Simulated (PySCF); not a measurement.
Geometry relaxation, with input and output: Si2H4

- system: Si2H4
- method: RKS PBE0-D4/def2-TZVP, density fitting (PySCF 2.14.0)

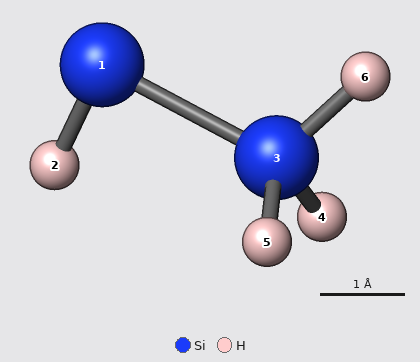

**Figure 1.** The structure as given in the input (ball-and-stick view, seen at a tilt; atoms are numbered from 1 in the order of the input). Bond lengths as drawn: H–Si 1.49 to 1.52 Å and Si–Si 2.38 Å.

Results in brief:

- outcome: converged
- total energy: −15811.8439 eV
- largest force (length of the vector) at the end: 0.005 eV/Å
- hardware: 4 threads of Arm Neoverse V2, 23 GiB of memory available, shared host
- wall time: 15 s (CPU time 51 s)
- peak memory: 0.95 GiB

Input file:
```python
import json, numpy as np
from pyscf import gto, scf, dft, mp, cc
EV, BOHR = 27.211386245988, 0.529177210903
mol = gto.M(atom="""
Si -1.145592 -0.089020 1.010200
H -0.228270 0.523619 2.062756
Si -0.123828 1.226282 -0.688214
H 1.370904 1.311367 -0.675805
H -0.645881 2.620094 -0.605924
H -0.477092 0.698159 -2.042699
""", basis="def2-tzvp", charge=0, spin=0, max_memory=8670, verbose=0)
def mean_field(mol, dm=None):
    mf = dft.RKS(mol, xc="pbe0").density_fit()
    mf.conv_tol = 1e-9; mf.grids.level = 4
    mf.kernel(dm0=dm)
    if not mf.converged: mf = mf.newton().run(mf.mo_coeff, mf.mo_occ)
    assert mf.converged
    return mf
def d4(mol):
    from pyscf.dispersion.dftd4 import DFTD4Dispersion
    real = gto.M(atom=[(mol.atom_pure_symbol(i), mol.atom_coord(i)) for i in range(6)], unit='B', charge=mol.charge, spin=None, basis='def2-svp', verbose=0)
    r = DFTD4Dispersion(real, xc="pbe0", atm=True).get_dispersion(grad=True); return r["energy"], r["gradient"]
def energy_and_gradient(mol, dm=None):
    mf = mean_field(mol, dm); e, g = d4(mol)
    return mf, (mf.e_tot + e) * EV, (mf.nuc_grad_method().kernel()[:6] + g) * EV / BOHR
out = {}
# rational-function steps on a BFGS-updated Hessian; the first Hessian (eV/A^2) comes from GFN2-xTB
H = np.load("h0.npy"); x = mol.atom_coords(unit="A").ravel(); dm = old = None; trust = 0.2; steps = []
for it in range(90):
    mol.set_geom_(x.reshape(-1, 3), unit="A"); mf, e, g = energy_and_gradient(mol, dm); g = g.ravel(); dm = mf.make_rdm1()
    print(f"relax step {it + 1}: E = {e:.6f} eV, largest force component {abs(g).max():.4f} eV/A", flush=True); steps.append([e, x.reshape(-1, 3).tolist(), (-g).reshape(-1, 3).tolist()])
    if abs(g).max() < 0.008: out['converged'] = True; break
    if old is not None:
        s, z = x - old[0], g - old[1]
        if s @ z > 1e-8: H = H + np.outer(z, z) / (s @ z) - np.outer(H @ s, H @ s) / (s @ H @ s)
        trust = max(0.03, trust / 2) if e > old[2] + 1e-4 else min(0.35, trust * 1.3)
    w, V = np.linalg.eigh(H); w = np.maximum(abs(w), 0.08); f = V.T @ g; M = np.diag(np.append(w, 0.0)); M[-1, :-1] = M[:-1, -1] = f
    dx = V @ (-f / (w - np.linalg.eigvalsh(M)[0])); big = np.linalg.norm(dx.reshape(-1, 3), axis=1).max(); dx *= min(1, trust / big)
    old = (x, g, e); x = x + dx
out.update(energy=e, forces=steps[-1][2], positions=steps[-1][1], steps=steps)
out['s2'] = mf.spin_square()[0]; out['nelec'] = mol.nelec
print(f"Total energy {out['energy']:.6f} eV, <S^2> {out['s2']:.4f}")
json.dump(out, open("out.json", "w"), default=float)
```

Run as:
```bash
OMP_NUM_THREADS=4 python run.py
```

What the program printed:
```
relax step 1: E = -15811.825518 eV, largest force component 0.3837 eV/A
relax step 2: E = -15811.840972 eV, largest force component 0.1752 eV/A
relax step 3: E = -15811.843484 eV, largest force component 0.0343 eV/A
relax step 4: E = -15811.843831 eV, largest force component 0.0153 eV/A
relax step 5: E = -15811.843867 eV, largest force component 0.0094 eV/A
relax step 6: E = -15811.843890 eV, largest force component 0.0050 eV/A
```

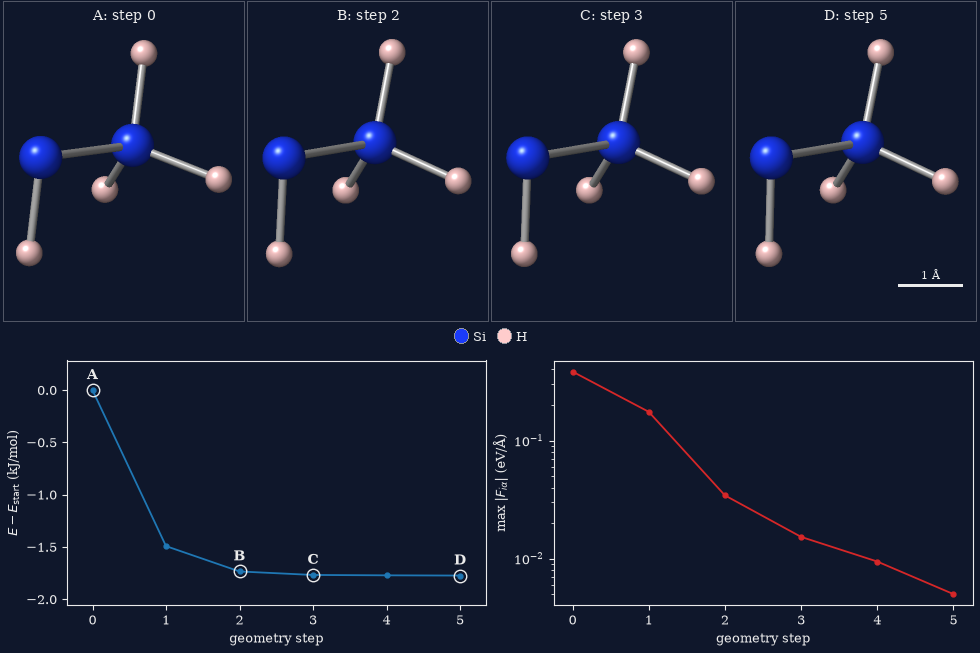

**Figure 2.** Frames of the relaxation (ball-and-stick view, seen at a tilt) above the curves, on which the letters mark them (the first geometry is step 0 here and step 1 in the log).

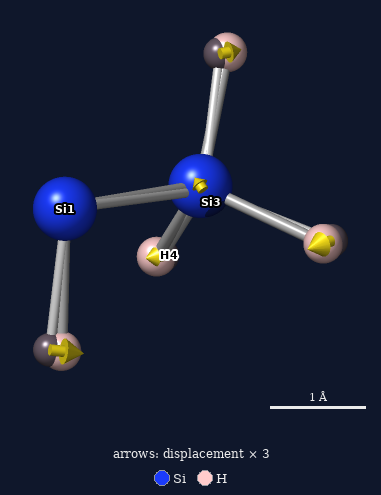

**Figure 3.** Start (faint) and end (solid) with the displacements as yellow arrows, magnified 3 times (ball-and-stick view, seen at a tilt). The two geometries are laid on each other by the best rigid fit. H2 moves most after the best rigid fit: 0.13 Å. By element the largest moves are H 0.13 Å, Si 0.06 Å. Distances before and after: Si3–H5 1.491 → 1.497 Å, Si3–H4 1.497 → 1.491 Å. Among the angles that change: Si1–Si3–H5 109.1° → 103.8°, Si1–Si3–H6 110.5° → 115.0°, Si1–Si3–H4 117.0° → 114.0°. After 5 geometry steps the energy has fallen by 1.77 kJ/mol. Largest force component: 0.38 eV/Å at the start, 0.005 eV/Å at the end. (Atoms are counted from 1 in the order of the input.)

```
Total energy -15811.843890 eV, <S^2> 0.0000
```

Trajectory as extended XYZ (Å, eV, eV/Å), 6 frames, from step=1 to step=6:
```
6
Properties=species:S:1:pos:R:3:forces:R:3 step=1 energy=-15811.82552
Si   -1.1456   -0.0890    1.0102   -0.0121   0.0017   0.0901
H    -0.2283    0.5236    2.0628    0.0089   0.0212   0.0075
Si   -0.1238    1.2263   -0.6882    0.2194  -0.1281  -0.3837
H     1.3709    1.3114   -0.6758   -0.0876  -0.0244   0.1408
H    -0.6459    2.6201   -0.6059   -0.0858   0.0494   0.0753
H    -0.4771    0.6982   -2.0427   -0.0427   0.0802   0.0701
6
Properties=species:S:1:pos:R:3:forces:R:3 step=2 energy=-15811.84097
Si   -1.1297   -0.0931    1.0223    0.0387   0.0456  -0.0509
H    -0.2206    0.6012    2.0384   -0.0163   0.0056  -0.0756
Si   -0.1156    1.1907   -0.7285   -0.0735   0.0322   0.1752
H     1.3704    1.2659   -0.6287   -0.0109   0.0216  -0.0265
H    -0.6755    2.5725   -0.5407    0.0592  -0.0825  -0.0027
H    -0.4786    0.7533   -2.1026    0.0029  -0.0224  -0.0196
6
Properties=species:S:1:pos:R:3:forces:R:3 step=3 energy=-15811.84348
Si   -1.1413   -0.0953    1.0068    0.0090   0.0081  -0.0022
H    -0.2333    0.6019    2.0182   -0.0041   0.0047  -0.0246
Si   -0.1129    1.1876   -0.7195   -0.0343   0.0073   0.0150
H     1.3723    1.2657   -0.6258    0.0109  -0.0022  -0.0043
H    -0.6591    2.5688   -0.5193    0.0080  -0.0227   0.0029
H    -0.4753    0.7620   -2.1003    0.0105   0.0049   0.0132
6
Properties=species:S:1:pos:R:3:forces:R:3 step=4 energy=-15811.84383
Si   -1.1416   -0.0982    1.0047    0.0094   0.0032   0.0153
H    -0.2376    0.6193    2.0058   -0.0108  -0.0054  -0.0133
Si   -0.1138    1.1825   -0.7182    0.0141  -0.0006  -0.0019
H     1.3722    1.2618   -0.6201   -0.0075  -0.0031   0.0011
H    -0.6609    2.5604   -0.5095   -0.0032   0.0042   0.0004
H    -0.4674    0.7650   -2.1027   -0.0020   0.0016  -0.0017
6
Properties=species:S:1:pos:R:3:forces:R:3 step=5 energy=-15811.84387
Si   -1.1411   -0.1006    1.0033   -0.0024  -0.0056  -0.0014
H    -0.2393    0.6204    2.0017    0.0024   0.0030   0.0042
Si   -0.1134    1.1820   -0.7179   -0.0081   0.0044  -0.0094
H     1.3724    1.2554   -0.6205    0.0030  -0.0013   0.0004
H    -0.6566    2.5610   -0.5020    0.0024  -0.0027  -0.0013
H    -0.4708    0.7726   -2.1044    0.0027   0.0023   0.0075
6
Properties=species:S:1:pos:R:3:forces:R:3 step=6 energy=-15811.84389
Si   -1.1386   -0.1030    1.0039    0.0018  -0.0014   0.0001
H    -0.2413    0.6253    2.0017   -0.0012   0.0001   0.0011
Si   -0.1141    1.1819   -0.7182   -0.0050   0.0008   0.0003
H     1.3718    1.2529   -0.6193    0.0022  -0.0008  -0.0009
H    -0.6554    2.5613   -0.5038    0.0009   0.0027   0.0004
H    -0.4709    0.7723   -2.1043    0.0013  -0.0013  -0.0009
```
